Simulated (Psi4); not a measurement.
**RbNa (SMILES [Na][Rb]) at MP2/def2-QZVPD (density fitting, core potential, density fitting for correlation, sweep point 6)**

What is the vertical electron affinity of RbNa at MP2/def2-QZVPD (density fitting, core potential, density fitting for correlation, sweep point 6)? 

Program for the calculation: Psi4 1.11.

**1. The molecule**

RbNa: 2 atoms, total charge 0, spin state singlet. SMILES: `[Na][Rb]`. The coordinates come from a PBE0-D4/def2-TZVP relaxation.

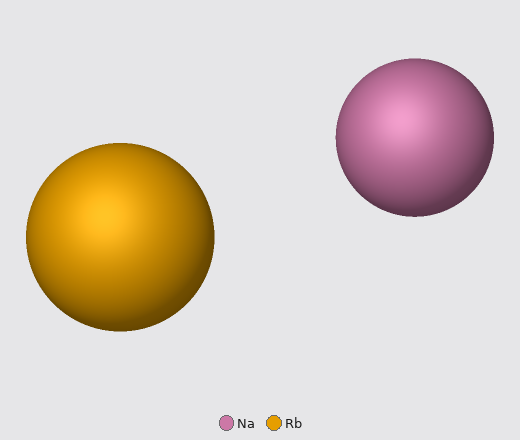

The structure, seen from a chosen angle (sodium pink, rubidium amber).

**2. A single-point energy at MP2/def2-QZVPD (density fitting, core potential, density fitting for correlation, sweep point 6)**

job.inp reads:

```
memory 1600 MB

molecule {
  Na     0.00000000     0.00000000    -0.39877001
  Rb     0.00000000     0.00000000     6.59344342
  units bohr
  symmetry c1
}

set {
  basis           def2-QZVPD
  reference       rhf
  puream          true
  scf_type        df
  num_frozen_docc 1
}

energy('mp2')
print_variables()
```

Started as:

```bash
$ psi4 -i job.inp -o job.out -n 1
```

job.out (excerpt; [...] marks lines left out):

```text
[...]
    !!!  WARNING: ECP capability is in beta. Please check occupations closely.  !!!
[...]
  Running in c1 symmetry.
[...]
  Nuclear repulsion =   14.158606711751933
[...]
  Multiplicity = 1
[...]
  Nalpha       = 10
  Nbeta        = 10
[...]
    Number of basis functions: 95
[...]
   @DF-RHF iter   1:  -185.59244093088768   -5.92931e-01   2.01646e-03 ADIIS/DIIS
[...]
   @DF-RHF iter  10:  -185.65805631006126   -1.95257e-11   3.43200e-09 DIIS
[...]
    Orbital Energies [Eh]
    ---------------------
    Doubly Occupied:
       1A    -40.449101     2A     -2.768229     3A     -1.578775
       4A     -1.489328     5A     -1.488964     6A     -1.488964
       7A     -0.811020     8A     -0.811020     9A     -0.810198
      10A     -0.142409
[...]
  @DF-RHF Final Energy:  -185.65805631006126
   => Energetics <=
    Nuclear Repulsion Energy =             14.1586067117519327
    One-Electron Energy =                -295.9573046835410537
    Two-Electron Energy =                  96.1406416617278836
    Total Energy =                       -185.6580563100612267
[...]
 Multipole Moments:
 ------------------------------------------------------------------------------------
     Multipole            Electronic (a.u.)      Nuclear  (a.u.)        Total (a.u.)
 ------------------------------------------------------------------------------------
 L = 1.  Multiply by 2.5417464519 to convert [e a0] to [Debye]
 Dipole X            :         -0.0000000            0.0000000           -0.0000000
 Dipole Y            :          0.0000000            0.0000000            0.0000000
 Dipole Z            :         48.8771565          -47.1187869            1.7583697
 Magnitude           :                                                    1.7583697
[...]
```

Wall time 8.4 s (1 thread of Intel Xeon at 2.70GHz, shared host); peak memory 0.27 GiB.

**3. The doublet anion**

input.inp reads:

```
memory 1600 MB

molecule geom {
  -1 2
  Na     0.00000000     0.00000000    -0.39877001
  Rb     0.00000000     0.00000000     6.59344342
  units au
  symmetry c1
}

set {
  basis           def2-QZVPD
  reference       uhf
  puream          true
  scf_type        df
  num_frozen_docc 1
  maxiter         100
}

energy("mp2")
print_variables()
```

Started as:

```bash
$ psi4 input.inp input.out -n 1
```

input.out (excerpt; [...] marks lines left out):

```text
[...]
    !!!  WARNING: ECP capability is in beta. Please check occupations closely.  !!!
[...]
  Running in c1 symmetry.
[...]
  Nuclear repulsion =   14.158606711751933
[...]
  Multiplicity = 2
[...]
  Nalpha       = 11
  Nbeta        = 10
[...]
    Number of basis functions: 95
[...]
   @DF-UHF iter   1:  -185.59946991983088   -5.99960e-01   2.10860e-03 ADIIS/DIIS
[...]
   @DF-UHF iter  19:  -185.67083970974784   -2.22826e-11   5.95669e-09 DIIS
[...]
   @S^2 Observed:                1.092755656E+00
[...]
    Orbital Energies [Eh]
    ---------------------
    Alpha Occupied:
       1A    -40.342601     2A     -2.662267     3A     -1.465989
       4A     -1.383069     5A     -1.383069     6A     -1.382913
       7A     -0.698853     8A     -0.698853     9A     -0.696794
      10A     -0.050030    11A     -0.022669
    Alpha Virtual:
      12A      0.086553    13A      0.090506    14A      0.090506
      15A      0.096205    16A      0.096205    17A      0.097818
      18A      0.097818    19A      0.112123    20A      0.116451
      21A      0.126695    22A      0.126695    23A      0.137094
      24A      0.166490    25A      0.175931    26A      0.175931
[...]
  @DF-UHF Final Energy:  -185.67083970974784
   => Energetics <=
    Nuclear Repulsion Energy =             14.1586067117519327
    One-Electron Energy =                -298.0935570364194973
    Two-Electron Energy =                  98.2641106149197441
    Total Energy =                       -185.6708397097478382
  UHF NO Occupations:
  HONO-2 :    9  A 1.9999694
  HONO-1 :   10  A 1.8107871
[...]
 Multipole Moments:
 ------------------------------------------------------------------------------------
     Multipole            Electronic (a.u.)      Nuclear  (a.u.)        Total (a.u.)
 ------------------------------------------------------------------------------------
 L = 1.  Multiply by 2.5417464519 to convert [e a0] to [Debye]
 Dipole X            :         -0.0000016            0.0000000           -0.0000016
 Dipole Y            :          0.0000006            0.0000000            0.0000006
 Dipole Z            :         47.9802465          -47.1187869            0.8614597
 Magnitude           :                                                    0.8614597
[...]
```

Run time: 3.6 s. Hardware: 1 thread of Intel Xeon at 2.70GHz, shared host; peak memory 0.27 GiB.

**4. Outcome**

At MP2/def2-QZVPD (density fitting, core potential, density fitting for correlation, sweep point 6), 1 core orbital frozen:

| quantity | value |
| --- | --- |
| singlet RbNa: total energy | -185.97288 Eh |
| singlet RbNa: HOMO energy (Hartree–Fock orbitals) | -3.88 eV |
| singlet RbNa: LUMO energy (Hartree–Fock orbitals) | -0.06 eV |
| singlet RbNa: HOMO–LUMO gap (Hartree–Fock orbitals) | 3.82 eV |
| singlet RbNa: correlation energy (1 core orbital frozen) | -314.8 mEh |
| doublet anion: total energy | -185.98222 Eh |
| doublet anion: HOMO energy (Hartree–Fock orbitals) (highest over α and β) | -0.62 eV |
| doublet anion: LUMO energy (Hartree–Fock orbitals) (lowest over α and β) | 2.36 eV |
| doublet anion: correlation energy (1 core orbital frozen) | -311.4 mEh |
| doublet anion: ⟨S²⟩ of the reference determinant | 1.093 |
| vertical electron affinity (to the doublet anion) | 0.254 eV |

**Reading.** At fixed nuclei the extra electron is bound by 0.25 eV (24.5 kJ/mol). ⟨S²⟩ (doublet anion) is 1.09 where a pure doublet has 0.75: the reference is spin-contaminated.
